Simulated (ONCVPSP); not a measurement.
# Pseudopotential generation, with input and output: Ca

Calcium (Ca, Z = 20), core [Ne], reference valence 3s2 3p6 4s1.75 4p0.25, valence charge 10. Computed at this level: ONCV potential, LDA (Perdew-Wang 92), scalar-relativistic, made with ONCVPSP 4.0.1.

### Input file
```
# ATOM AND REFERENCE CONFIGURATION
# atsym  z   nc   nv     iexc    psfile
  Ca 20.00    3    4  -001012      upf
#
#   n    l    f
    1    0    2.00
    2    0    2.00
    2    1    6.00
    3    0    2.00
    3    1    6.00
    4    0    1.75
    4    1    0.25
#
# PSEUDOPOTENTIAL AND OPTIMIZATION
# lmax
    2
#
#   l,   rc,      ep,       ncon, nbas, qcut
    0    2.15    0.00    5    9    6.30
    1    1.75    0.00    4    7    9.50
    2    1.80    0.16    4    8    5.50
#
# LOCAL POTENTIAL
# lloc, lpopt,  rc(5),   dvloc0
    4    5    1.55    1.00
#
# VANDERBILT-KLEINMAN-BYLANDER PROJECTORs
# l, nproj, debl
    0    2    1.80
    1    2    0.70
    2    2    3.80
#
# MODEL CORE CHARGE
# icmod, fcfact, rcfact
    3    4.25    1.70
#
# LOG DERIVATIVE ANALYSIS
# epsh1, epsh2, depsh
   -3.00    5.00    0.02
#
# OUTPUT GRID
# rlmax, drl
    6.00    0.01
#
# TEST CONFIGURATIONS
# ncnf
    4
# nvcnf
#   n    l    f
    4
    3    0    2.00
    3    1    6.00
    4    0    2.00
    4    1    0.00
#
    4
    3    0    2.00
    3    1    6.00
    4    0    1.00
    4    1    0.00
#
    4
    3    0    2.00
    3    1    6.00
    4    0    0.00
    4    1    0.00
#
    4
    3    0    2.00
    3    1    6.00
    4    0    1.50
    4    1    0.00
#
```

Run as:
```bash
oncvpsp.x < Ca.dat > Ca.out
```

### Log (extracts)
```
ONCVPSP  (Optimized Norm-Conservinng Vanderbilt PSeudopotential)
scalar-relativistic version 4.0.1

#   n    l    f        energy (Ha)
    1    0    2.00    -1.4473215E+02
    2    0    2.00    -1.5195021E+01
    2    1    6.00    -1.2308847E+01
    3    0    2.00    -1.7340561E+00
    3    1    6.00    -1.0412659E+00
    4    0    1.75    -1.4870153E-01
    4    1    0.25    -5.8502085E-02

Reference configufation results
  iterations    23
  all-electron total energy (Ha)   -6.78669057D+02

Begin loop to  construct optimized pseudo wave functions
and semi-local pseudopoentials for all angular momenta

Calculating optimized projector #   1

 for l=   0

    Fraction of norm inside rc  0.972189
    Optimizing pswf for qcut=   6.31 a_B^-1,  ecut=  19.89 Ha
    Residual kinetic energy error=  1.24D-06 Ha

    Energy error per electron        Cutoff
         Ha          eV             Ha
         0.01000     0.27211        4.30
         0.00100     0.02721       11.83
         0.00010     0.00272       15.27
         0.00001     0.00027       17.65

Calculating optimized projector #   2

 for l=   0

    Fraction of norm inside rc  0.074568
    Optimizing pswf for qcut=   6.31 a_B^-1,  ecut=  19.89 Ha
    Residual kinetic energy error=  9.88D-07 Ha

    Energy error per electron        Cutoff
         Ha          eV             Ha
         0.01000     0.27211        3.07
         0.00100     0.02721        9.32
         0.00010     0.00272       14.08
         0.00001     0.00027       17.19

Calculating optimized projector #   1

 for l=   1

    Fraction of norm inside rc  0.833315
    Optimizing pswf for qcut=   9.50 a_B^-1,  ecut=  45.12 Ha
    Residual kinetic energy error=  1.74D-08 Ha

    Energy error per electron        Cutoff
         Ha          eV             Ha
         0.01000     0.27211       11.16
         0.00100     0.02721       15.01
         0.00010     0.00272       18.27
         0.00001     0.00027       21.04

Calculating optimized projector #   2

 for l=   1

    Fraction of norm inside rc  0.023243
    Optimizing pswf for qcut=   9.50 a_B^-1,  ecut=  45.12 Ha
    Residual kinetic energy error=  4.49D-10 Ha

    Energy error per electron        Cutoff
         Ha          eV             Ha
         0.01000     0.27211        6.39
         0.00100     0.02721       10.62
         0.00010     0.00272       14.37
         0.00001     0.00027       17.56

WARNING wellstate: localized bound state found for n= 3 l= 2
WARNING this state with energy -0.08889117
WARNING will be used for the first projector

   Wellstate for l =  2  n =  6
     eigenvalue =   3.7111
     asymptotic potential =   4.2111
     half-point radius =  3.6768

Calculating optimized projector #   1

 for l=   2

    Fraction of norm inside rc  0.460549
    Optimizing pswf for qcut=   5.50 a_B^-1,  ecut=  15.15 Ha
    Residual kinetic energy error=  6.89D-03 Ha

    Energy error per electron        Cutoff
         Ha          eV             Ha
         0.01000     0.27211       14.40
         0.00100     0.02721       55.44
         0.00010     0.00272       73.17
         0.00001     0.00027       96.66

Calculating optimized projector #   2

 for l=   2

    Fraction of norm inside rc  0.143309
    Optimizing pswf for qcut=   5.50 a_B^-1,  ecut=  15.15 Ha
    Residual kinetic energy error=  1.22D-01 Ha

    Energy error per electron        Cutoff
         Ha          eV             Ha
         0.01000     0.27211       38.46
         0.00100     0.02721       88.97
         0.00010     0.00272      100.71
         0.00001     0.00027      131.29

Construct Vanderbilt / Kleinmman-Bylander projectors

B matrix Hermiticity error, ll=   0
   1   2    7.7285E-05

  Orthonormal projector coefficients  2.4585E+00 -2.8429E-01

B matrix Hermiticity error, ll=   1
   1   2    3.2752E-05

  Orthonormal projector coefficients  1.0062E+00 -7.4673E-01

B matrix Hermiticity error, ll=   2
   1   2    7.2272E-05

  Orthonormal projector coefficients -6.7060E+00 -2.4763E+00

Model core correction analysis
  based on d2Exc/dn_idn_j

d2excae - all-electron derivatives

   -3.815019D-02   -3.484861D-02   -2.732398D-03   -1.294280D-03
   -3.484894D-02   -3.299159D-02   -3.730648D-03   -1.593302D-03
   -2.732277D-03   -3.730059D-03   -2.789940D-02   -2.274894D-02
   -1.294329D-03   -1.593270D-03   -2.272891D-02   -2.776912D-02

d2excps - pseudofunction derivatives with no core correction

   -4.486444D-02   -3.843128D-02   -3.354201D-03   -1.523496D-03
   -3.843198D-02   -3.648365D-02   -3.976673D-03   -1.758719D-03
   -3.354278D-03   -3.976110D-03   -2.795194D-02   -2.276405D-02
   -1.523593D-03   -1.758706D-03   -2.274403D-02   -2.777705D-02

rms 2nd derivative error    2.291386E-03

rmatch, rhocmatch    0.6182    9.9376

Teter function model core charge with specified parameters

d2excps - pseudofunction derivatives with core correction

   -3.316030D-02   -3.110354D-02   -2.510365D-03   -1.179075D-03
   -3.110343D-02   -3.104163D-02   -3.488644D-03   -1.513358D-03
   -2.510182D-03   -3.488025D-03   -2.788800D-02   -2.274005D-02
   -1.179088D-03   -1.513313D-03   -2.272003D-02   -2.776558D-02

rms 2nd derivative error    1.887641E-03

Pseudoatom total energy  -37.249509

Diagnostic tests using Vanderbilt-Kleinman-Bylander pseudopotentials
  1 or more projectors used as specified by nproj input data

   l    rcore       rmatch      e in        delta e   norm test  slope test

   0   2.1582581   2.2237875  -1.7340561  -0.0000007   1.0001575   1.0001471
   0   2.1582581   2.2237875  -0.1487015   0.0000006   1.0000056   1.0000057

   1   1.7505481   1.8036985  -1.0412659   0.0000016   1.0000668   1.0000800
   1   1.7505481   1.8036985  -0.0585021   0.0000012   1.0000511   1.0000342

   2   1.8036985   1.8584627  -0.0888912   0.0000013   1.0000163   1.0000117
   2   1.8036985   1.8584627   3.7111088   0.0000574   1.0000665   1.0000665

 Testing for bound ghosts
   n   l    E NL Schr. Eq   E Basis Diag.   E Cutoff

   1   0       -1.734057       -1.734056     75.36
   2   0       -0.148701       -0.119192     75.36

   2   1       -1.041264       -1.041196     72.76
   3   1       -0.058501        0.114864     72.76

   3   2       -0.088890       -0.074564    105.66

 Testing for highly-localized positive-energy ghosts
       l    <radius>/rc     E Basis Diag.   E Cutoff

Test configuration 0

   n   l     f        eae           eps        diff
   1   0  2.0000 -144.73214520
   2   0  2.0000  -15.19502075
   2   1  6.0000  -12.30884672
   3   0  2.0000   -1.73405606   -1.73405672   -6.64D-07
   3   1  6.0000   -1.04126592   -1.04126430    1.61D-06
   4   0  1.7500   -0.14870153   -0.14870098    5.59D-07
   4   1  0.2500   -0.05850208   -0.05850085    1.24D-06

    Total energies and differences
      AE_ref= -6.78669057D+02  AE_tst= -6.78669057D+02  dif=  0.00D+00
      PS_ref= -3.72495086D+01  PS_tst= -3.72495086D+01  dif=  4.97D-14
      PSP excitation error= -4.97D-14

Test configuration 1

   n   l     f        eae           eps        diff
   1   0  2.0000 -144.71888311
   2   0  2.0000  -15.18174480
   2   1  6.0000  -12.29559536
   3   0  2.0000   -1.72105965   -1.72097643    8.32D-05
   3   1  6.0000   -1.02844786   -1.02841962    2.82D-05
   4   0  2.0000   -0.14200998   -0.14200726    2.72D-06

    Total energies and differences
      AE_ref= -6.78669057D+02  AE_tst= -6.78691466D+02  dif= -2.24D-02
      PS_ref= -3.72495086D+01  PS_tst= -3.72719182D+01  dif= -2.24D-02
      PSP excitation error=  2.57D-07

Test configuration 2

   n   l     f        eae           eps        diff
   1   0  2.0000 -144.97995205
   2   0  2.0000  -15.44168477
   2   1  6.0000  -12.55561170
   3   0  2.0000   -1.97720153   -1.97748655   -2.85D-04
   3   1  6.0000   -1.28331761   -1.28335215   -3.45D-05
   4   0  1.0000   -0.33697446   -0.33698896   -1.45D-05

    Total energies and differences
      AE_ref= -6.78669057D+02  AE_tst= -6.78454144D+02  dif=  2.15D-01
      PS_ref= -3.72495086D+01  PS_tst= -3.70345850D+01  dif=  2.15D-01
      PSP excitation error= -1.11D-05

Test configuration 3

   n   l     f        eae           eps        diff
   1   0  2.0000 -145.29315020
   2   0  2.0000  -15.75278605
   2   1  6.0000  -12.86684511
   3   0  2.0000   -2.28120418   -2.28229124   -1.09D-03
   3   1  6.0000   -1.58468448   -1.58493866   -2.54D-04

    Total energies and differences
      AE_ref= -6.78669057D+02  AE_tst= -6.78015152D+02  dif=  6.54D-01
      PS_ref= -3.72495086D+01  PS_tst= -3.65955246D+01  dif=  6.54D-01
      PSP excitation error= -7.88D-05

Test configuration 4

   n   l     f        eae           eps        diff
   1   0  2.0000 -144.84204745
   2   0  2.0000  -15.30447357
   2   1  6.0000  -12.41835318
   3   0  2.0000   -1.84230826   -1.84236427   -5.60D-05
   3   1  6.0000   -1.14919525   -1.14918692    8.33D-06
   4   0  1.5000   -0.23624490   -0.23624542   -5.26D-07

    Total energies and differences
      AE_ref= -6.78669057D+02  AE_tst= -6.78597233D+02  dif=  7.18D-02
      PS_ref= -3.72495086D+01  PS_tst= -3.71776826D+01  dif=  7.18D-02
      PSP excitation error= -2.55D-06
```

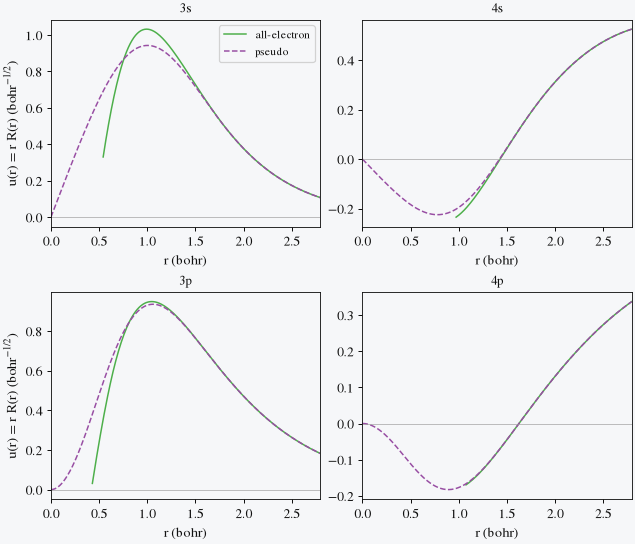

Fig. 1: Pseudo-waves (dashed) against the all-electron radial functions (solid). The innermost oscillations of some all-electron curves aren't drawn. Reference configuration 3s2 3p6 4s1.75 4p0.25.

- Matching radii: 3s at 2.15 bohr; 4s at 2.15 bohr; 3p at 1.75 bohr; 4p at 1.75 bohr. The curves merge smoothly, so the plot gives these only roughly.
- Nodes of the pseudo-waves: 3s has no node; 4s has a node at about 1.4 bohr; 3p has no node; 4p has a node at about 1.6 bohr. A node in 4s and 4p is expected, since a lower shell of the same l is also in the valence and the two must stay orthogonal.
- Cutoffs needed: 15 Ha (loose) and 18 Ha (tight), as the cutoffs at which the residual kinetic energy of the hardest occupied pseudo-wave falls to 1 and 0.1 mHa per electron.

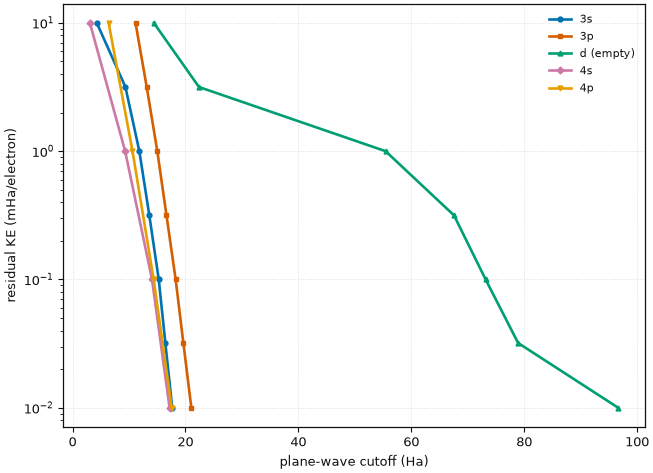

Fig. 2: Residual kinetic energy of the pseudo-waves (the first of each channel, and further valence shells) beyond the plane-wave cutoff, as the generator prints it.

- Hardest wave at 1 mHa per electron: d (empty), with rc = 1.80 bohr and qcut = 5.5 1/bohr. The optimisation minimises, but can't always remove, the kinetic energy above qcut²/2 = 15.1 Ha, and a larger rc would as a rule soften the wave at some cost in transferability.
- Cutoffs for the occupied states: 15 Ha for 1 mHa and 18 Ha for 0.1 mHa per electron. The first is set by 3p.
- Cutoffs for 1 mHa per electron: d (empty): 55 Ha; 3p: 15 Ha; 3s: 12 Ha; 4p: 11 Ha; 4s: 9.3 Ha.

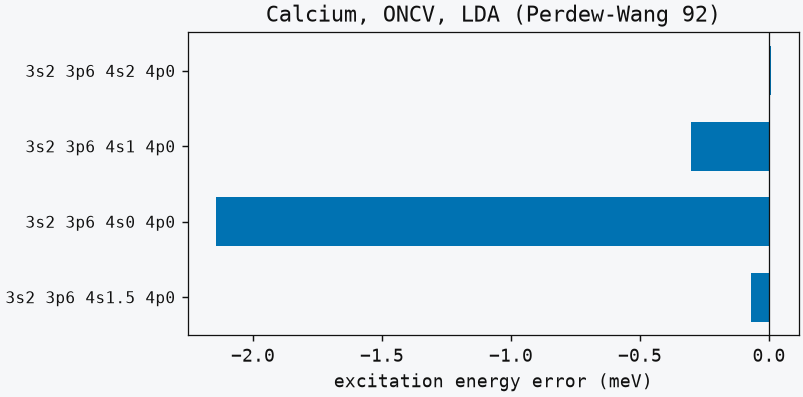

Fig. 3: Errors, all-electron minus pseudo, of the energies of valence configurations relative to the unpolarised reference 3s2 3p6 4s1.75 4p0.25.

- Worst configuration: 3s2 3p6 4s0 4p0 (charge +2): the error is -2.1 meV on an all-electron energy of +17.79 eV relative to the reference, or 0.012 %.
- Configurations within 10 meV and within 50 meV: 4 and 4 of 4.
- Errors in meV: 3s2 3p6 4s2 4p0: 0.0; 3s2 3p6 4s1 4p0: -0.3; 3s2 3p6 4s0 4p0: -2.1; 3s2 3p6 4s1.5 4p0: -0.1.

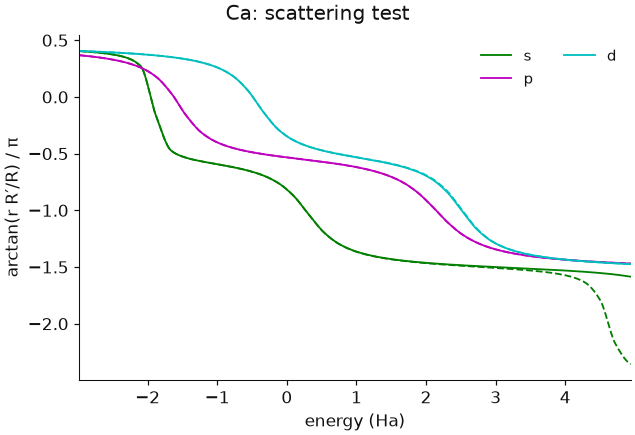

Fig. 4: Unwrapped phase arctan(r R′/R) in units of π against energy, all-electron (solid) and pseudo (dashed); the pseudo phase is matched to the all-electron one at the reference energy. Here R(r) is the radial function. Not drawn: f: not judged.

- Ghost states: Going away from the reference energies, the phases part by more than π/2 in: s at about 4.7 Ha (above its reference energy, pseudo phase lower). Such a step is either a state that only one of the two atoms has or an ordinary level shifted in energy. The separate test gives: no bound ghost flagged; no localised positive-energy state flagged.
- Poles, where the radial function vanishes at the test radius: s: all-electron at -1.6 and 3.0 Ha, pseudo at -1.6 and 2.8 Ha; p: all-electron at -0.4 Ha, pseudo at -0.4 Ha; d: all-electron at 0.7 Ha, pseudo at 0.7 Ha.
- Range over which the phases agree within 0.05 rad: s: up to about 3.5 Ha; p: over the whole range drawn; d: over the whole range drawn.

### Key numbers

- outcome: generated
- cutoffs needed: 15 Ha and 18 Ha (the cutoffs at which the residual kinetic energy of the hardest occupied pseudo-wave falls to 1 and 0.1 mHa per electron); the channels without a valence shell are harder: d needs 55 Ha for 1 mHa
- ghost test: no bound ghost flagged; no localised positive-energy state flagged
- largest excitation error: -2.1 meV (all-electron minus pseudo) for 3s2 3p6 4s0 4p0, out of 4 test configurations
- rms error of d²Exc/dni dnj: 2.29 mHa without and 1.89 mHa with the model core
- range over which the phases arctan(r R′/R) at the test radius agree within 0.05 rad (a looser test near the poles than one of phase shifts): s: up to about 3.5 Ha; p: over the whole range computed; d: over the whole range computed; f: not judged, local potential alone
- hardware: 1 CPU thread, shared host
- wall time: 2.7 s

### Remarks

Warnings of the program, in the generation or the tests: wellstate: localized bound state found for n= 3 l= 2.
